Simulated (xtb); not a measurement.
# Run report: GeSbH$_{5}$, frequency calculation (part 1 of 2)

- system: GeSbH$_{5}$, SMILES [GeH3][SbH2]
- method: GFN2-xTB, GBSA solvent chcl3 (xtb 6.7.1)

Some settings of this run were made unusual or wrong on purpose.

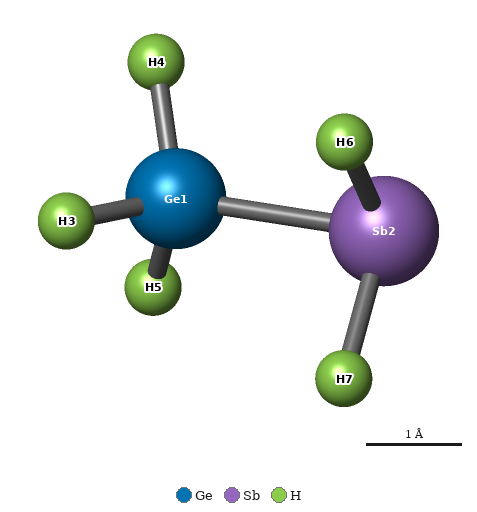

Fig. 1: The structure as given in the input (ball-and-stick view, seen at a tilt; atoms are numbered from 1 in the order of the input). Sticks mark near contacts. Bond lengths as drawn: Ge–H 1.50 to 1.59 Å, Ge–Sb 2.39 Å and H–Sb 1.81 to 1.84 Å.

Input (coord)
```
$coord
     -0.855082174132     -1.059988957277     -0.929639428653  ge
      1.252799603499      2.765856068334      0.241977540532  sb
     -0.647210410697     -3.226522164638      0.896206394056  h
     -3.730234332336     -0.686478919567     -1.352824697002  h
      0.146941323999     -2.058312371656     -3.590938840237  h
      0.012829350660      2.593480920424      3.488099944535  h
      4.125532912263      1.201618261140      1.242644215305  h
$end
```

File detailed.inp
```
$scc
   maxiterations=60
$end
```

Launched with:
```bash
xtb coord --hess --chrg 0 -I detailed.inp --gbsa chcl3 > xtb.out 2> xtb.err
```

What the program printed
```
* xtb version 6.7.1
   ID    Z sym.   atoms
    1   32 ge     1
    2   51 sb     2
    3    1 h      3-7

           -------------------------------------------------
          |                Calculation Setup                |
           -------------------------------------------------

          program call               : xtb coord --hess --chrg 0 -I detailed.inp --gbsa chcl3
          coordinate file            : coord
          omp threads                :                     1

           -------------------------------------------------
          |                 G F N 2 - x T B                 |
           -------------------------------------------------

      * Hamiltonian:
        H0-scaling (s, p, d)           1.850000    2.230000    2.230000
        zeta-weighting                 0.500000
      * Dispersion:
        s8                             2.700000
        a1                             0.520000
        a2                             5.000000
        s9                             5.000000
      * Repulsion:
        kExp                           1.500000    1.000000
        rExp                           1.000000
      * Coulomb:
        alpha                          2.000000
        third order                    shell-resolved
        anisotropic                    true
        a3                             3.000000
        a5                             4.000000
        cn-shift                       1.200000
        cn-exp                         4.000000
        max-rad                        5.000000

      * Solvation model:               GBSA
        Solvent                        chcl3
        Parameter file                 internal GFN2-xTB/GBSA
        Dielectric constant                4.8100E+00
        Reference state                gsolv [1 M gas/solution]
        Free energy shift                  4.1068E-03 Eh       2.5771E+00 kcal/mol
        Temperature                        2.9815E+02 K
        Density                            1.4900E+00 kg/L
        Solvent mass                       1.1938E+02 g/mol
        Interaction kernel             Still
        Born radius scaling (c1)           1.3539E+00
        Born radii integrator          GBOBC
        Born offset                        1.4626E-02 a0       2.7639E-02 AA
        H-bond correction              false
        Ion screening                  false
        Surface tension                    1.0000E-05 Eh       1.5569E+01 dyn/cm
        Grid points                               230 per atom

          ...................................................
          :                      SETUP                      :
          :.................................................:
          :  # basis functions                  25          :
          :  # atomic orbitals                  23          :
          :  # shells                           11          :
          :  # electrons                        14          :
          :  max. iterations                    60          :
          :  Hamiltonian                  GFN2-xTB          :
          :  restarted?                      false          :
          :  GBSA solvation                   true          :
          :  PC potential                    false          :
          :  electronic temp.          300.0000000     K    :
          :  accuracy                    1.0000000          :
          :  -> integral cutoff          0.2500000E+02      :
          :  -> integral neglect         0.1000000E-07      :
          :  -> SCF convergence          0.1000000E-05 Eh   :
          :  -> wf. convergence          0.1000000E-03 e    :
          :  Broyden damping             0.4000000          :
          :  net charge                          0          :
          :  unpaired electrons                  0          :
          ...................................................

 iter      E             dE          RMSdq      gap      omega  full diag
   1     -6.6068060 -0.660681E+01  0.819E+00    3.97       0.0  T
   2     -6.6354235 -0.286175E-01  0.898E+00    3.50       1.0  T
   3     -6.6897853 -0.543617E-01  0.361E+00    3.75       1.0  T
   4     -6.6777039  0.120814E-01  0.360E+00    3.59       1.0  T
   5     -6.6904697 -0.127658E-01  0.630E-01    3.68       1.0  T
   6     -6.6906526 -0.182954E-03  0.385E-01    3.69       1.0  T
   7     -6.6907408 -0.881923E-04  0.165E-01    3.70       1.0  T
   8     -6.6907602 -0.193427E-04  0.423E-02    3.71       1.0  T
   9     -6.6907605 -0.323793E-06  0.192E-02    3.71       2.0  T
  10     -6.6907607 -0.222367E-06  0.396E-03    3.71       9.5  T
  11     -6.6907607 -0.102633E-07  0.624E-04    3.71      60.6  T
  12     -6.6907607 -0.207788E-09  0.159E-04    3.71     237.6  T

   *** convergence criteria satisfied after 12 iterations ***

         #    Occupation            Energy/Eh            Energy/eV
      -------------------------------------------------------------
         1        2.0000           -0.8089935             -22.0138
         2        2.0000           -0.6108417             -16.6218
         3        2.0000           -0.4455190             -12.1232
         4        2.0000           -0.4439323             -12.0800
         5        2.0000           -0.4288126             -11.6686
         6        2.0000           -0.4143558             -11.2752
         7        2.0000           -0.3807839             -10.3617 (HOMO)
         8                         -0.2445331              -6.6541 (LUMO)
         9                         -0.2072735              -5.6402
        10                         -0.1400220              -3.8102
        11                         -0.1280667              -3.4849
        12                         -0.0868124              -2.3623
       ...                                ...                  ...
        23                          1.4249355              38.7745
      -------------------------------------------------------------
                  HL-Gap            0.1362508 Eh            3.7076 eV
             Fermi-level           -0.3126585 Eh           -8.5079 eV

 SCC (total)                   0 d,  0 h,  0 min,  0.002 sec
 SCC setup                      ...        0 min,  0.000 sec (  5.828%)
 Dispersion                     ...        0 min,  0.000 sec (  0.883%)
 classical contributions        ...        0 min,  0.000 sec (  0.420%)
 integral evaluation            ...        0 min,  0.000 sec ( 18.327%)
 iterations                     ...        0 min,  0.001 sec ( 47.100%)
 molecular gradient             ...        0 min,  0.001 sec ( 25.659%)
 printout                       ...        0 min,  0.000 sec (  1.537%)

         :::::::::::::::::::::::::::::::::::::::::::::::::::::
         ::                     SUMMARY                     ::
         :::::::::::::::::::::::::::::::::::::::::::::::::::::
         :: total energy              -6.666333110270 Eh    ::
         :: total w/o Gsasa/hb        -6.660994345526 Eh    ::
         :: gradient norm              0.079061751491 Eh/a0 ::
         :: HOMO-LUMO gap              3.707572528782 eV    ::
         ::.................................................::
         :: SCC energy                -6.690759478545 Eh    ::
         :: -> isotropic ES            0.009284041571 Eh    ::
         :: -> anisotropic ES          0.001212476929 Eh    ::
         :: -> anisotropic XC          0.002539462723 Eh    ::
         :: -> dispersion             -0.004309760965 Eh    ::
         :: -> Gsolv                  -0.006937662909 Eh    ::
         ::    -> Gelec               -0.001598898164 Eh    ::
         ::    -> Gsasa               -0.009445559519 Eh    ::
         ::    -> Ghb                  0.000000000000 Eh    ::
         ::    -> Gshift               0.004106794775 Eh    ::
         :: repulsion energy           0.024426368275 Eh    ::
         :: add. restraining           0.000000000000 Eh    ::
         :: total charge              -0.000000000000 e     ::
         :::::::::::::::::::::::::::::::::::::::::::::::::::::

           -------------------------------------------------
          |                Numerical Hessian                |
           -------------------------------------------------
step length          :   0.00500
SCC accuracy         :   0.30000
Hessian scale factor :   1.00000
frozen atoms in %    :   0.00000    0
RMS gradient         :   0.07906 !! INCOMPLETELY OPTIMIZED GEOMETRY !!
estimated CPU  time      0.00 min

writing file <hessian>.

 projected vibrational frequencies (cm⁻¹)
eigval :       -0.00    -0.00    -0.00     0.00     0.00     0.00
eigval :     -623.70   325.81   390.98   495.08   497.81   706.58
eigval :      762.42   841.91   867.08   882.60  1028.81  1211.16
eigval :     1393.23  1654.90  1933.54
           -------------------------------------------------
          |                Property Printout                |
           -------------------------------------------------

    * Orbital Energies and Occupations

         #    Occupation            Energy/Eh            Energy/eV
      -------------------------------------------------------------
         1        2.0000           -0.8089928             -22.0138
         2        2.0000           -0.6108418             -16.6219
         3        2.0000           -0.4455191             -12.1232
         4        2.0000           -0.4439323             -12.0800
         5        2.0000           -0.4288126             -11.6686
         6        2.0000           -0.4143558             -11.2752
         7        2.0000           -0.3807838             -10.3617 (HOMO)
         8                         -0.2445331              -6.6541 (LUMO)
         9                         -0.2072734              -5.6402
        10                         -0.1400218              -3.8102
        11                         -0.1280665              -3.4849
        12                         -0.0868122              -2.3623
        13                         -0.0367093              -0.9989
        14                         -0.0061206              -0.1666
        15                          0.0080879               0.2201
        16                          0.0175692               0.4781
        17                          0.1669209               4.5421
        18                          0.1689327               4.5969
       ...                                ...                  ...
        23                          1.4249355              38.7745
      -------------------------------------------------------------
                  HL-Gap            0.1362507 Eh            3.7076 eV
             Fermi-level           -0.3126585 Eh           -8.5079 eV
```

Timing: the xtb run behind this (7 atoms in its input) took 0.095 s on one thread of Intel Xeon 6975P-C (Granite Rapids). The host was shared, so the time is rough.
